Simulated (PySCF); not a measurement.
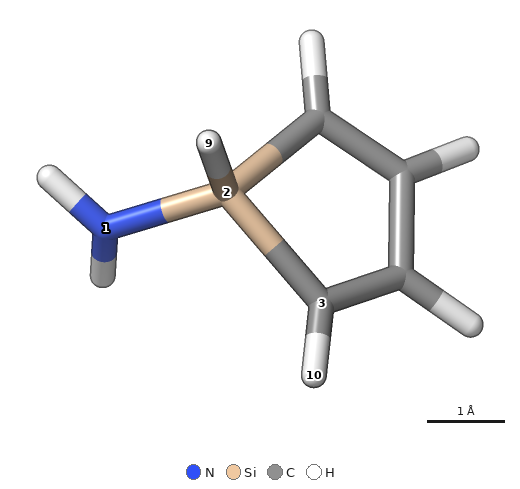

**Figure 1.** The structure as given in the input (stick view, seen at a tilt; atoms are numbered from 1 in the order of the input).

Run report: C4H7NSi, geometry relaxation

- system: C4H7NSi
- method: PBE0-D3(BJ)/def2-SVP geometry optimisation, gas phase (PySCF 2.14.0)

## Input
```
{"job": {"xc": "PBE0", "basis": "def2-SVP", "d3": "d3bj", "grid": 1, "shake": 0.01, "kind": "geom"}, "charge": 0, "multiplicity": 1}
N      2.281530     0.433210    -0.234080
Si     0.792870     0.160610     0.629380
C     -0.623710     1.251290    -0.018050
C     -1.606120     0.488310    -0.363520
C     -1.457630    -0.960910    -0.230540
C     -0.275710    -1.350820     0.254810
H      3.091460    -0.063680     0.025200
H      2.229590     0.539400    -1.247430
H      1.120370     0.308350     2.070510
H     -0.638170     2.325540    -0.058450
H     -2.587790     0.861200    -0.732090
H     -2.252000    -1.620630    -0.497900
H     -0.068860    -2.388770     0.391830
```

The first line tells a small driver script what to run in PySCF; the rest is the geometry in Å.

Run on 1 CPU thread, shared host.

Launched with:
```bash
OMP_NUM_THREADS=1 python <driver script> task.json out
```

## The program's output
```
step   0  E = -500.25339654  max force = 0.073356
step   1  E = -500.26074940  max force = 0.010165
step   2  E = -500.26142678  max force = 0.004305
step   3  E = -500.26154901  max force = 0.005695
step   4  E = -500.26172950  max force = 0.005269
step   5  E = -500.26182483  max force = 0.002028
step   6  E = -500.26186893  max force = 0.000766
step   7  E = -500.26189585  max force = 0.000317
step   8  E = -500.26190002  max force = 0.000160
optimisation converged
```

## Trajectory as extended XYZ (Å, eV, eV/Å), 9 frames, from step=0 to step=8
```
13
Properties=species:S:1:pos:R:3:forces:R:3 step=0 energy=-13612.58828
N     2.2815    0.4332   -0.2341   -1.5059   0.6972  -0.5009
Si    0.7929    0.1606    0.6294   -0.3279   0.2284  -0.7227
C    -0.6237    1.2513   -0.0181    3.2448   1.6517   1.2399
C    -1.6061    0.4883   -0.3635   -3.7721  -1.0873  -1.2550
C    -1.4576   -0.9609   -0.2305    0.8010   0.4531   0.3036
C    -0.2757   -1.3508    0.2548    0.5252  -0.0824   0.2472
H     3.0915   -0.0637    0.0252    1.2374  -0.7171   0.3994
H     2.2296    0.5394   -1.2474    0.0114  -0.0606   0.2608
H     1.1204    0.3084    2.0705   -0.0370  -0.0617   0.1625
H    -0.6382    2.3255   -0.0585   -0.1578   0.6376  -0.1013
H    -2.5878    0.8612   -0.7321    0.4792  -0.0085   0.0911
H    -2.2520   -1.6206   -0.4979   -0.7799  -0.6603  -0.2973
H    -0.0689   -2.3888    0.3918    0.2815  -0.9902   0.1725
13
Properties=species:S:1:pos:R:3:forces:R:3 step=1 energy=-13612.78836
N     2.2195    0.3634   -0.4430    0.3400  -0.0991   0.5187
Si    0.8189    0.2016    0.5697   -0.0570  -0.1367   0.0456
C    -0.5808    1.3470    0.0634   -0.3647  -0.4977  -0.2374
C    -1.6283    0.5500   -0.2751    0.5227   0.5125   0.2754
C    -1.4402   -0.9096   -0.1261   -0.3240  -0.3200  -0.0769
C    -0.2467   -1.3398    0.3266    0.0321   0.0634  -0.0569
H     3.0785   -0.1059   -0.1489   -0.2699   0.1628  -0.0611
H     2.0718    0.2030   -1.4272   -0.0325   0.0112  -0.3706
H     1.2470    0.3292    1.9955    0.0945   0.0624  -0.0279
H    -0.6348    2.4347   -0.0002    0.0356   0.0246  -0.0144
H    -2.5844    0.9459   -0.6251   -0.1359  -0.0083  -0.0421
H    -2.2742   -1.5842   -0.3802    0.1346   0.1202   0.0517
H    -0.0366   -2.4050    0.4692    0.0246   0.1046  -0.0041
13
Properties=species:S:1:pos:R:3:forces:R:3 step=2 energy=-13612.80680
N     2.2376    0.3698   -0.4269    0.0219  -0.0691   0.0509
Si    0.8229    0.1887    0.5619   -0.0697  -0.0562  -0.1372
C    -0.5734    1.3225    0.0374   -0.1987  -0.0370  -0.0653
C    -1.6387    0.5467   -0.2616    0.0337   0.2050   0.0338
C    -1.4717   -0.9207   -0.1203    0.1772   0.0822   0.0936
C    -0.2600   -1.3352    0.3041   -0.1031  -0.2214  -0.0035
H     3.0922   -0.0865   -0.1222   -0.0209   0.0304  -0.0087
H     2.1154    0.2375   -1.4273    0.0238   0.0533   0.0407
H     1.2578    0.3302    1.9846    0.0150   0.0073  -0.0162
H    -0.6150    2.4109   -0.0357    0.0215   0.0149  -0.0041
H    -2.6025    0.9524   -0.5916    0.0036  -0.0109  -0.0043
H    -2.3108   -1.5895   -0.3500    0.0505   0.0229   0.0091
H    -0.0440   -2.3966    0.4462    0.0453  -0.0216   0.0113
13
Properties=species:S:1:pos:R:3:forces:R:3 step=3 energy=-13612.81012
N     2.2463    0.3710   -0.4142   -0.1566   0.0044  -0.2165
Si    0.8146    0.1703    0.5439    0.0783  -0.0382  -0.1609
C    -0.5759    1.3123    0.0118    0.0501   0.2929   0.0703
C    -1.6553    0.5562   -0.2538    0.0479  -0.2225   0.0050
C    -1.4727   -0.9125   -0.1045   -0.0991  -0.1056   0.0057
C    -0.2624   -1.3588    0.2900   -0.0391   0.2290   0.0311
H     3.0995   -0.0696   -0.0961    0.1256  -0.0474   0.0349
H     2.1559    0.2717   -1.4252    0.0380   0.0450   0.2117
H     1.2547    0.3222    1.9636   -0.0466  -0.0018   0.0271
H    -0.6012    2.4016   -0.0659    0.0404   0.0059   0.0058
H    -2.6277    0.9591   -0.5679    0.0843  -0.0570   0.0232
H    -2.3180   -1.5731   -0.3145   -0.0985  -0.0875  -0.0256
H    -0.0482   -2.4201    0.4315   -0.0246  -0.0174  -0.0117
13
Properties=species:S:1:pos:R:3:forces:R:3 step=4 energy=-13612.81503
N     2.2493    0.3709   -0.4137   -0.0882  -0.0282  -0.0711
Si    0.8108    0.1685    0.5328    0.1132   0.0609  -0.0939
C    -0.5739    1.3238    0.0077    0.1632  -0.0703   0.1034
C    -1.6436    0.5501   -0.2488   -0.2710  -0.0556  -0.0885
C    -1.4828   -0.9213   -0.1006    0.0752   0.0835   0.0127
C    -0.2694   -1.3609    0.2869    0.0313   0.0823   0.0402
H     3.1037   -0.0676   -0.0916    0.0630  -0.0211   0.0181
H     2.1713    0.2882   -1.4237    0.0199   0.0275   0.0664
H     1.2459    0.3171    1.9545   -0.0397  -0.0182   0.0344
H    -0.5994    2.4134   -0.0696   -0.0022  -0.0375  -0.0101
H    -2.6160    0.9495   -0.5606   -0.0092  -0.0028   0.0012
H    -2.3329   -1.5796   -0.3063   -0.0550  -0.0139  -0.0071
H    -0.0534   -2.4218    0.4316   -0.0006  -0.0067  -0.0059
13
Properties=species:S:1:pos:R:3:forces:R:3 step=5 energy=-13612.81763
N     2.2563    0.3699   -0.4157   -0.0010  -0.0538   0.1043
Si    0.8172    0.1696    0.5296    0.0200   0.0294  -0.0472
C    -0.5750    1.3160    0.0105   -0.0281   0.0009  -0.0032
C    -1.6522    0.5491   -0.2532    0.0230  -0.0010   0.0229
C    -1.4869   -0.9199   -0.1004    0.0180   0.0324  -0.0082
C    -0.2708   -1.3520    0.2879    0.0060  -0.0894   0.0078
H     3.1136   -0.0682   -0.0937   -0.0331   0.0261  -0.0047
H     2.1819    0.2946   -1.4235    0.0004   0.0167  -0.0711
H     1.2418    0.3122    1.9562   -0.0173  -0.0067   0.0046
H    -0.5992    2.4049   -0.0648   -0.0006   0.0074  -0.0168
H    -2.6231    0.9498   -0.5649   -0.0155   0.0208  -0.0010
H    -2.3376   -1.5823   -0.3034    0.0229   0.0179   0.0156
H    -0.0563   -2.4135    0.4341    0.0052  -0.0007  -0.0029
13
Properties=species:S:1:pos:R:3:forces:R:3 step=6 energy=-13612.81883
N     2.2595    0.3694   -0.4120   -0.0078  -0.0367   0.0249
Si    0.8158    0.1659    0.5230    0.0243   0.0251  -0.0394
C    -0.5743    1.3144    0.0026    0.0020   0.0168   0.0136
C    -1.6545    0.5494   -0.2505    0.0038  -0.0245   0.0087
C    -1.4885   -0.9196   -0.0973   -0.0080   0.0087  -0.0013
C    -0.2712   -1.3568    0.2818    0.0084  -0.0212   0.0068
H     3.1165   -0.0637   -0.0850   -0.0069   0.0128  -0.0014
H     2.1962    0.3076   -1.4226    0.0013   0.0135  -0.0080
H     1.2335    0.3074    1.9519   -0.0193  -0.0069   0.0054
H    -0.5956    2.4033   -0.0758   -0.0022   0.0027  -0.0104
H    -2.6279    0.9510   -0.5549    0.0018   0.0078   0.0002
H    -2.3425   -1.5796   -0.2907    0.0051   0.0031   0.0044
H    -0.0575   -2.4183    0.4282   -0.0024  -0.0012  -0.0036
13
Properties=species:S:1:pos:R:3:forces:R:3 step=7 energy=-13612.81956
N     2.2656    0.3680   -0.4073    0.0011  -0.0163  -0.0119
Si    0.8152    0.1620    0.5127    0.0088   0.0140  -0.0119
C    -0.5733    1.3125   -0.0067    0.0152   0.0076   0.0128
C    -1.6570    0.5484   -0.2472   -0.0083  -0.0152  -0.0009
C    -1.4925   -0.9203   -0.0928   -0.0105  -0.0026   0.0021
C    -0.2724   -1.3611    0.2733    0.0066   0.0108   0.0001
H     3.1232   -0.0576   -0.0738    0.0053   0.0046   0.0003
H     2.2180    0.3274   -1.4201   -0.0032   0.0050   0.0141
H     1.2186    0.2987    1.9465   -0.0095  -0.0038   0.0031
H    -0.5925    2.4012   -0.0894   -0.0048  -0.0009  -0.0038
H    -2.6326    0.9518   -0.5431    0.0054   0.0006  -0.0002
H    -2.3508   -1.5779   -0.2735   -0.0022  -0.0031  -0.0018
H    -0.0600   -2.4227    0.4202   -0.0038  -0.0006  -0.0019
13
Properties=species:S:1:pos:R:3:forces:R:3 step=8 energy=-13612.81967
N     2.2682    0.3671   -0.4055    0.0036  -0.0082  -0.0053
Si    0.8153    0.1613    0.5096    0.0001   0.0048  -0.0002
C    -0.5731    1.3119   -0.0090    0.0065   0.0006   0.0040
C    -1.6577    0.5477   -0.2464   -0.0023  -0.0023  -0.0009
C    -1.4939   -0.9208   -0.0918   -0.0044  -0.0021   0.0009
C    -0.2726   -1.3617    0.2701    0.0021   0.0061  -0.0024
H     3.1267   -0.0550   -0.0701    0.0021   0.0038  -0.0001
H     2.2250    0.3340   -1.4184   -0.0031   0.0016   0.0065
H     1.2120    0.2951    1.9457   -0.0019  -0.0010   0.0007
H    -0.5928    2.4004   -0.0933   -0.0031  -0.0009  -0.0007
H    -2.6335    0.9520   -0.5402    0.0020  -0.0004  -0.0003
H    -2.3533   -1.5781   -0.2691   -0.0005  -0.0014  -0.0017
H    -0.0607   -2.4235    0.4170   -0.0011  -0.0005  -0.0005
```

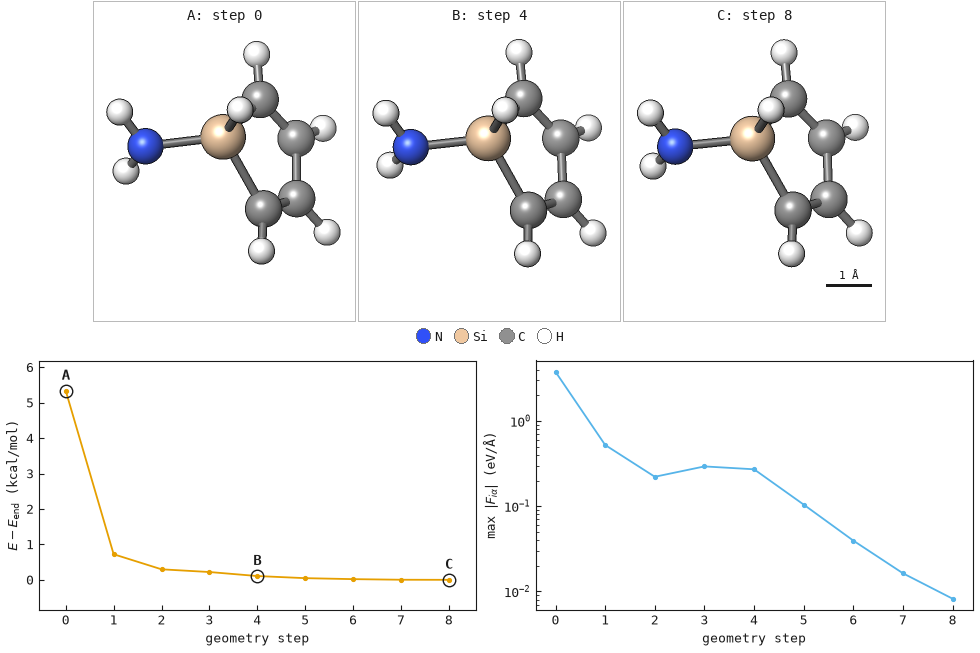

**Figure 2.** Frames of the relaxation (ball-and-stick view, seen at a tilt) above the curves, on which the letters mark them (steps are counted from 0).

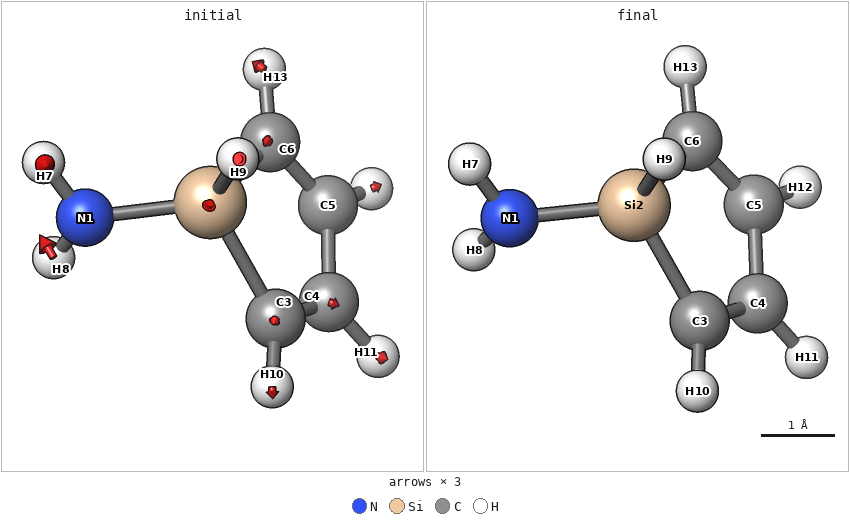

**Figure 3.** Before (left) and after (right) the relaxation, at one scale (ball-and-stick view, seen at a tilt). The red arrows give the displacements, magnified 3 times. The largest move after the best rigid fit is that of H7, 0.14 Å. By element the largest moves are H 0.14 Å, Si 0.07 Å, C 0.06 Å, N 0.02 Å. Distances before and after: C3–C4 1.291 → 1.348 Å, C5–H12 1.067 → 1.096 Å, N1–H7 0.985 → 1.014 Å, C6–H13 1.067 → 1.093 Å. Among the angles that change: Si2–C3–H10 126.6° → 130.2°, C3–Si2–C6 88.3° → 91.9°, C6–Si2–H9 113.4° → 110.3°. After 8 geometry steps the energy has fallen by 5.34 kcal/mol. Largest force component: 3.8 eV/Å at the start, 0.0082 eV/Å at the end. (Atoms are counted from 1 in the order of the input.)

## Results in brief

| quantity | value |
| --- | --- |
| outcome | converged |
| total energy | −500.261900 hartree |
| dipole moment | 1.31 D |
| point group | C1 |
| wall time | 49 s |
| peak memory | 0.51 GiB |

Hardware: one thread of Arm Neoverse V1. The machine was shared with other jobs.
